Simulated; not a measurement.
# Band-structure calculation of CrB4

System: CrB4 (Cmmm, 5 atoms in the cell).
Method: DFT PBE, scalar-relativistic, plane waves, PAW, spin-polarised.

The structure was made by a generator, so it may or may not be a known phase. Figures and captions count atoms from 1; the log counts them from 0 in places.

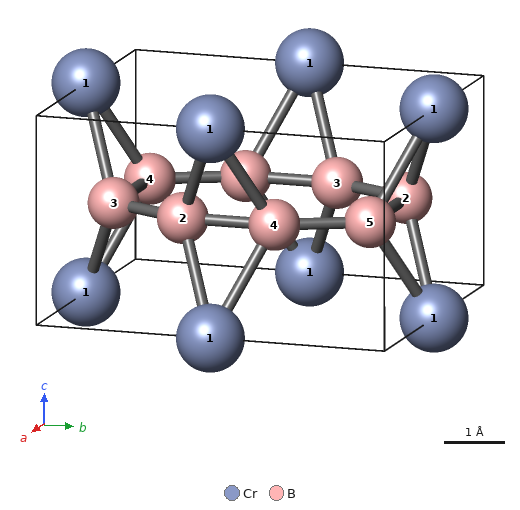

Fig. 1: The structure (ball-and-stick view of the cell 2 times as large as that of the calculation, set on its symmetry axes, seen slightly off an axis; atoms are numbered from 1 in the order of the input).

The input:
```yaml
crystal:
  lattice:
    - [2.6348386421, -3.0981227084, 0.0]
    - [2.6348386421, 3.0981227084, 0.0]
    - [0.0, 0.0, 3.6265987906]
  atoms:
    - { symbol: Cr, position: [0.5, 0.5, 0.0], spin: 2.1 }
    - { symbol: B, position: [0.4485106883, 0.1853874855, 0.5] }
    - { symbol: B, position: [0.5514893117, 0.8146125145, 0.5] }
    - { symbol: B, position: [0.1853874855, 0.4485106883, 0.5] }
    - { symbol: B, position: [0.8146125145, 0.5514893117, 0.5] }
basis:
  ecutwfc: 420
kpoints:
  mp_grid: { grid: [10, 10, 10] }
  band_path:
    path:
      - [[0.0, 0.0, 0.0], [-0.5, 0.5, 0.0], [-0.43082182, 0.56917818, 0.0]]
      - [[0.43082182, 0.43082182, 0.0], [0.0, 0.0, 0.0], [0.0, 0.0, 0.5], [0.43082182, 0.43082182, 0.5]]
      - [[-0.43082182, 0.56917818, 0.5], [-0.5, 0.5, 0.5], [-0.5, 0.5, 0.0]]
      - [[0.0, 0.0, 0.0], [0.0, 0.5, 0.0], [0.0, 0.5, 0.5], [0.0, 0.0, 0.5], [-0.5, 0.5, 0.5]]
    npoints: 14
hamiltonian:
  xc: pbe
scf:
  occupations: { method: gaussian, width: 0.1 }
  n_extra_bands: 12
output:
  forces: true
  stress: true
  eigenvalues: true
  populations: true
  dos: { projected: true, de: 0.02, nscf_kmesh: { grid: [12, 12, 12] } }
  bader: true
  write_density: true
  write_potential: true
  elf: true
  volumetric_format: npy
magnetization:
  spin_polarized: true
checkpoint:
  read: start.run
  write: ck
  compress: false
  write_wavefunctions: false
  write_every: 100000
```

Hardware: 1 thread of AMD EPYC (Zen 5), 64 GiB of memory available, shared host.

Launched with:
```bash
dft run input.yaml --threads 1 --pin off --max-ram 2560MiB --backend cpu --events-out ev --progress --plain --runs-dir out
```

What the program printed:
```
Warning: checkpoint.read: spin seed differs: saved 3f8ce446b27c…, current bc643dbc421b…; the loaded state replaces the seed-built initial guess (but the starting_ns of a DFT+U solve that opens without the state's occupation matrices), so the run may converge into the producing seed's basin, or, where the symmetry group that follows from this deck's starting moments and starting_ns does not hold the saved magnetisation, lose that magnetisation at its first build. Where atoms have moved since the state was saved, this difference can also decide whether moments are moved with them. A self-consistent run of this deck without the state starts from its starting moments and, under a DFT+U term, its starting_ns
scf.n_extra_bands = 12 over 13 filled bands (N_el = 26.0): the run solves 25 bands
Engine: dft, x86_64-unknown-linux-gnu
Pseudopotentials: kind: paw
Pseudopotential: Cr, paw, valence charge 14, recommended cutoff 420 eV (normal), Cr.paw
Pseudopotential: B, paw, valence charge 3, recommended cutoff 420 eV (normal), B.paw
Functional definition: PBE
  parameter kappa = 0.804
  parameter beta = 0.06672455060314922
  exchange = pbe_x(kappa = kappa, mu = beta*pi^2/3)
  correlation = pbe_c(beta = beta)
Crystal: 5 atoms, lattice volume = 59.208 Å³
Basis set: ecut = 420 eV, 1131 PW (Γ), exchange–correlation on 60×60×50 points (8 copies of the dense FFT grid, shifted against one another)
Bands: 25, of which v1, the nominal top of the filled ones, is band 13 counted from 1 (12 counted from 0)
Symmetry: 8 space group operations
Space group: Cmmm (ITA 65), of the structure as read, at distance tolerance 3.9e-5 Å
Magnetic group: BNS 65.481 (UNI 579), of the structure as read, at distance tolerance 3.9e-5 Å
k-points: 186 of 1000
Non-local potential: Cr, projectors of the file, l = 0: 3, l = 1: 2, l = 2: 3, l = 3: 1
Non-local potential: B, projectors of the file, l = 0: 2, l = 1: 2, l = 2: 1
PAW form: soft (Blöchl's): semilocal exchange-correlation on the pseudo side does not see the compensation charge
PAW one-centre angular grid: Cr, 590 points (default); XC on 64 Gauss nodes
PAW one-centre angular grid: B, 110 points (default); XC on 64 Gauss nodes
Initial density: read from a saved state, or passed on in memory by an earlier SCF of this step, an earlier step, the calling program or the single point that the run made first
Starting moments: Σ|m| = 2.1 μB on 1 of 5 sites; this step starts from the density that it was given
Initial wavefunctions: pseudopotential atomic-orbital guess
Functional: x = pbe(κ = 0.804, μ = 0.2195149727645171), c = pbe(β = 0.06672455060314922)
iter 1 solved again at ethr=6.89e-8 eV; its pass at ethr=3.10e-3 eV (dr2=1.79e-5 eV) is discarded
SCF iter   1: F=—  HF=-3997.933223 eV  |F-HF|=—  |Δ(HF+E_count)|=         —  Δρ=2.94e-7 (↑2.35e-7 ↓2.94e-7)  dr2=1.62e-10  dr2_m=4.04e-12  M=2.083 μB ∫|m|=2.595 μB  β_m=0.30  ethr=6.89e-8  ⟨swp⟩=3.5  Hψ=64152  notcnv=0
eigensolver tolerance schedule: the retry pair's looser diagonalisation over-reported the residual by 110650.90 of it (diagonalisation noise at an unbounded share of the residual, at the tolerance the schedule requests for it); recorded, not acted on — ethr = c·dr2/N_el stays at c = 1.0e-1
preconditioner: auto → Kerker (q_TF=auto, 2.379 Å⁻¹)  [metal: Δε(μ)=0.022 eV  Ē_g=10.647 eV  σ=0.100 eV  W_gap=0.12  n_scr=16 (ndim 8)  ℏωp=20.5 eV  f_vac=0.038  D(μ)=2.29/eV (n_scr^D=18)]
spin=Collinear: Kerker preconditioning applied to the charge; magnetization (m = ρ↑ − ρ↓) channel mixes plain (no charge-response kernel on spin).
SCF iter   2: F=-3997.933223 eV  HF=-3997.933223 eV  |F-HF|=1.05e-10  |Δ(HF+E_count)|=   5.88e-8  Δρ=3.06e-7 (↑3.06e-7 ↓1.13e-7)  dr2=1.05e-10  dr2_m=6.51e-12  M=2.083 μB ∫|m|=2.595 μB  ethr=1.00e-12  ⟨swp⟩=10.5  Hψ=48656  notcnv=0
SCF 1 converged in 2 iterations: F = -3997.933223 eV  dr2 = 1.05e-10
  greatest PAW one-centre occupation: 1.000 electrons in one spin orbital (limit 2), on the Cr atom at site 0 (counted from 0), in its partial waves of l = 0
NSCF: frozen V_eff on 158 k-points
NSCF: frozen V_eff on 301 k-points
SCF converged after 2 iterations
Magnetization: 2.0826 μB (14.0413 up, 11.9587 down)
Absolute magnetization: 2.5962 μB (∫|ρ↑−ρ↓|, with the PAW one-centre terms)
Spin contamination: 0.1532 ħ² per cell (⟨S²⟩ above its minimum at these occupations)
Per-site moments (μB) at R_I (Å): [(1.9103174877936298, 0.9115294665689226), (-0.026543946990519564, 0.6717739707465868), (-0.026543946990519592, 0.6717739707465868), (-0.026543946990519564, 0.6717739707465868), (-0.026543946990519592, 0.6717739707465868)]
Free energy (F): -3997.933223 eV
Harris-Foulkes:  -3997.933223 eV  (|F-HF|=1.05e-10)
Internal energy: -3997.921794 eV  (E = F + TS)
E sigma→0 (E₀):  -3997.927508 eV
Entropy (-TS):   -0.011429 eV (-2.286 meV/atom)
Fermi energy:    6.294957 eV
--- Per-component energies (eV) ---
  E_band       = -304.133315
  E_kinetic    = 529.535216
  E_local      = -2421.020014  (includes V_loc(G=0)·N_el)
  E_nonlocal   = 131.012793
  E_hartree    = 1016.831548
  E_xc         = -263.902884
  E_vxc        = -324.743911  (∫ρ·V_xc dr)
  E_paw        = -1511.278691  (= ΣΔE_a)
  E_vpaw       = -252.581376  (= ΣTr[D̂ρ^β])
  E_aug_tail   = 0.000370  (compensation charges beyond the density's cutoff)
  E_ewald      = -1479.100132
  E_smearing   = -0.011429  (= −TS)
  E_closure    = 0.000000  (closes the sum)
  Σ components = -3997.933223   (vs F -3997.933223, Δ=0.00e0)
--- Forces (eV/Å), atoms counted from 1 ---
  atom   1  Cr     0.00000000    -0.00000000     0.00000000
  atom   2  B      0.00025983     0.00231452     0.00000000
  atom   3  B     -0.00025983    -0.00231452    -0.00000000
  atom   4  B      0.00025983    -0.00231452     0.00000000
  atom   5  B     -0.00025983     0.00231452    -0.00000000
  max |Σ_I F_I| component: 3.47e-18 eV/Å
--- Stress (GPa, compression-positive) ---
        0.006502       0.000000       0.000000
        0.000000      -0.007284      -0.000000
        0.000000      -0.000000      -0.014058
  P = ⅓ Tr σ = -0.0049 GPa (-0.049 kbar)
--- Band table (eV; the first three rows and the last of 372) ---
  k-point 0 ↑: bands = ["-65.8997", "-37.3552", "-37.3274", "-37.1131", "-5.4802", "0.7934", "1.2688", "1.4813", "3.2304", "4.2714", "4.3424", "4.7199", "4.9163", "6.0200", "6.6661", "8.2039", "10.7198", "12.1227", "12.5040", "12.8968", "14.0092", "15.9912", "16.7861", "17.1125", "18.0565"]
  k-point 1 ↑: bands = ["-65.8996", "-37.3551", "-37.3273", "-37.1149", "-5.3958", "0.8768", "1.3277", "1.3701", "3.0184", "3.8501", "4.5632", "4.7933", "5.2408", "5.8623", "6.6084", "8.1273", "10.7503", "12.4954", "12.5975", "12.6099", "13.7292", "15.4470", "17.1062", "17.4385", "18.3875"]
  k-point 2 ↑: bands = ["-65.8995", "-37.3549", "-37.3270", "-37.1197", "-5.1590", "1.1139", "1.1258", "1.4972", "2.6362", "2.9412", "4.9749", "5.1377", "5.4510", "5.9561", "6.3541", "7.8804", "10.8195", "11.6197", "12.3473", "13.6835", "13.8134", "14.6165", "17.1376", "18.5579", "18.6922"]
  k-point 185 ↓: bands = ["-63.6826", "-35.2942", "-35.1069", "-34.8747", "-3.1094", "-1.4198", "-0.7836", "2.7317", "4.0089", "4.5861", "4.9708", "5.1353", "6.6440", "7.2018", "7.8280", "8.4797", "9.2908", "11.8520", "13.6136", "15.1702", "15.8740", "17.3442", "17.6624", "17.8013", "19.8979"]
--- Löwdin populations: 5 sites ---
  site symbol       q [e]    m [muB]
     0     Cr     13.0331     2.3362
     1      B      3.2123    -0.0663
     2      B      3.2123    -0.0663
     3      B      3.2123    -0.0663
     4      B      3.2123    -0.0663
  spilling = 0.004521 (of n_electrons = 26.000000)
--- Bader charges: 5 sites ---
  site symbol  charge [e]  shift [e]    m [muB]
     0     Cr      0.9997     0.0004     2.2314
     1      B     -0.2499     0.0001    -0.0372
     2      B     -0.2499     0.0001    -0.0372
     3      B     -0.2499     0.0001    -0.0372
     4      B     -0.2499     0.0001    -0.0372
  estimated error of the sums over rays = 3.4e-4 e
```

File bader_charges.tsv:
```
# site	symbol	x_ang	y_ang	z_ang	partial_charge_e	electrons	volume_ang3	relative_density_drop	shared_charge_e	partial_wave_shift_e	spin_moment_mub
# quadrature_error_electrons = 3.4e-4
0	Cr	2.6348	0.0000	0.0000	0.99972	23.00028	12.56	-	0.99972	0.00039	2.23137
1	B	1.6702	-0.8152	1.8133	-0.24992	5.24992	11.66	-	-0.24992	0.00010	-0.03718
2	B	3.5995	0.8152	1.8133	-0.24993	5.24993	11.66	-	-0.24993	0.00010	-0.03718
3	B	1.6702	0.8152	1.8133	-0.24994	5.24994	11.66	-	-0.24994	0.00010	-0.03718
4	B	3.5995	-0.8152	1.8133	-0.24992	5.24992	11.66	-	-0.24992	0.00010	-0.03718
```

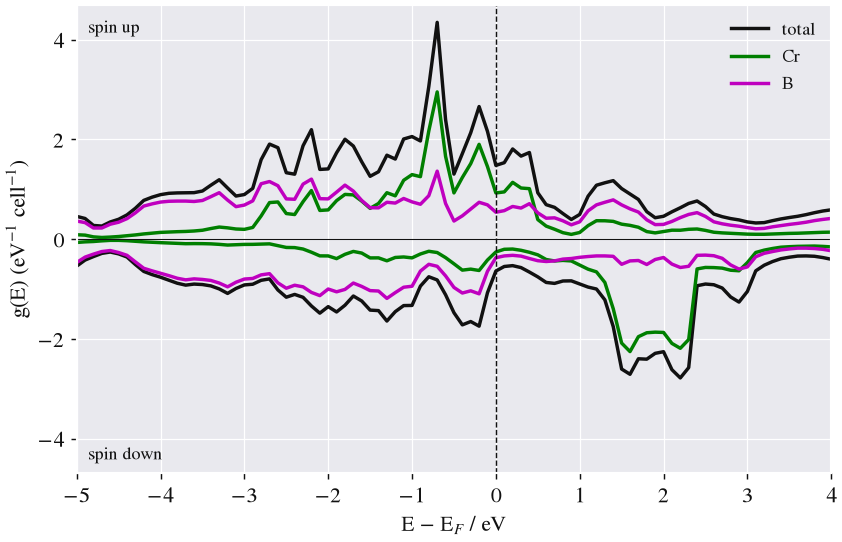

Fig. 2: Density of states (projected on Löwdin-orthogonalised atomic shells), with energies from the Fermi level. There are states at the Fermi level: a metal at this level of theory.

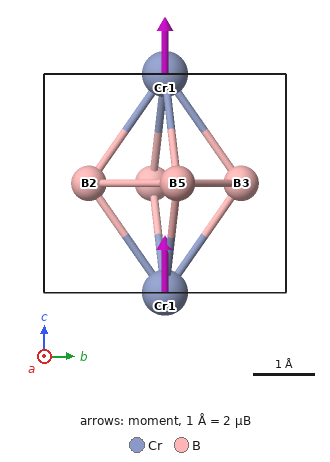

Fig. 3: Magnetic moments of the sites as pink arrows (ball-and-stick view of the cell of the calculation, along the a axis; atoms are numbered from 1 in the order of the input); small moments hardly show. The run is collinear, so the axis drawn is arbitrary. Site moments: Cr1 (1.91 μB). They are counted near the atoms and needn't add up to the moment of the cell.

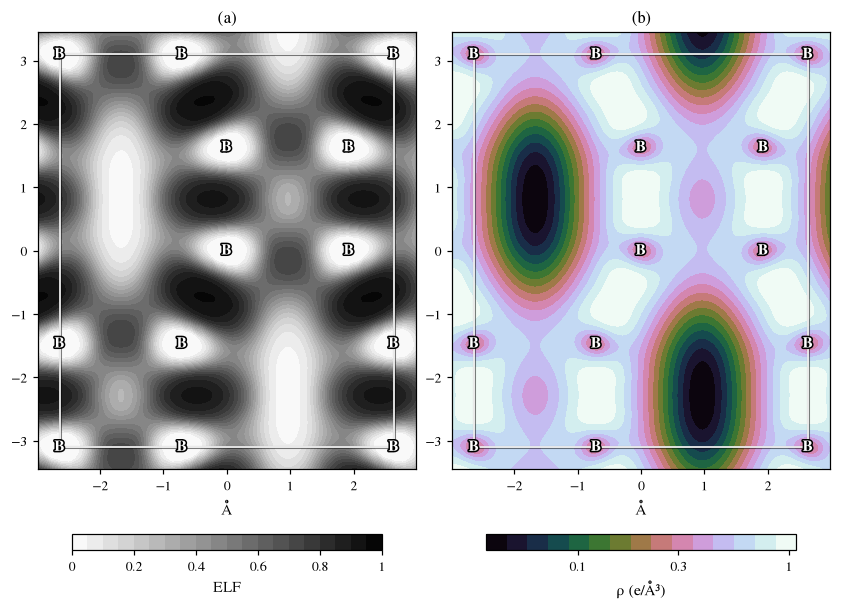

Fig. 4: (a) ELF; (b) valence electron density on the (001) plane of the conventional cell. Atoms in the plane: B. Away from the nuclei the density in this plane falls to 0.04 e/Å³ at its lowest. Core electrons are frozen (PAW), so the fields are smoothed inside the atomic spheres.

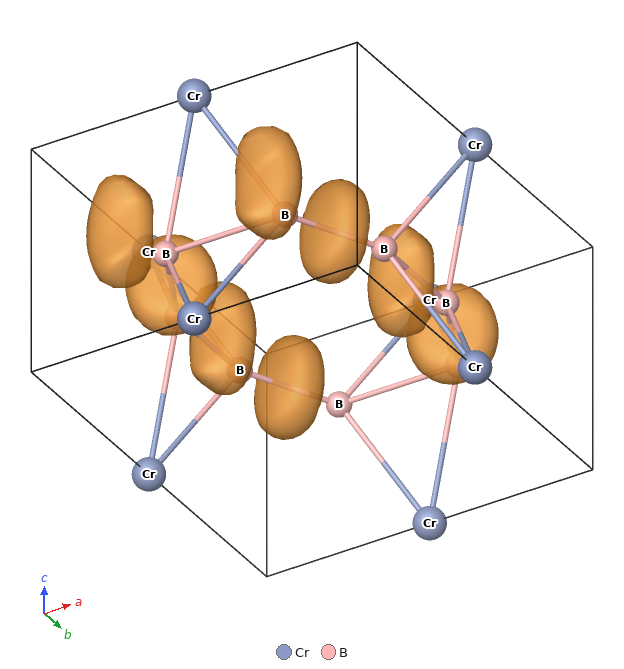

Fig. 5: Isosurface of the ELF at 0.8 (orange), seen at an oblique angle. Only the valence region is drawn (cores and ρ < 0.01 e/Å³ removed). Sticks mark near contacts. The outline is the cell set on symmetry axes. Values along the shortest contacts: B–B (1.63 Å): the ELF peaks at about 0.95 between the atoms (a shared electron pair). Cr–B (2.21 Å): the ELF is about 0.30 at the midpoint.

Summary:

```tsv
quantity	value
outcome	converged
space group (tolerance 0.01 Å)	Cmmm (65)
electrons treated	26
free energy	−3997.9332 eV
Fermi energy	6.295 eV
gap on the k-point mesh	none (metallic)
net moment of the cell	2.08 μB
integrated absolute moment	2.60 μB
pressure	0.00 GPa
largest force (length of the vector)	0.002 eV/Å
wall time	60 s
peak memory	0.68 GiB
```

The program warns: the state was not tested for a lower one.
